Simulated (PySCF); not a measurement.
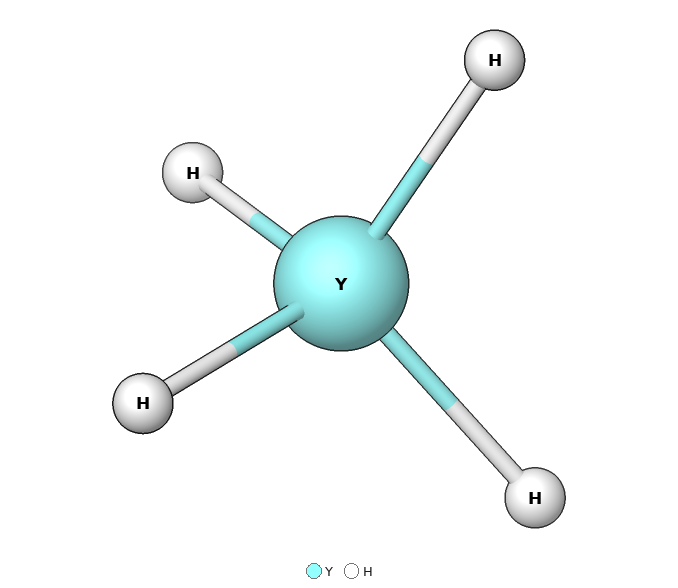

Charge −1, singlet. Computed geometry: PBE0/def2-TZVPD with core potentials optimisation. Properties computed with RKS-based PBE0, Y def2-TZVPD with ECP28, H def2-TZVPD; scalar-relativistic core potentials; density fitting (PySCF 2.14.0).

What is the HOMO energy (Kohn–Sham orbital)?

Answer. −2.28 eV.

Give the mean static polarisability at this level.

Answer. 75.3 bohr³.

The search tried a few shapes and spins; others may lie lower.

Time and hardware: the PySCF run behind this (5 atoms in its input) took 5.7 s of wall time on 4 threads (processor not recorded).
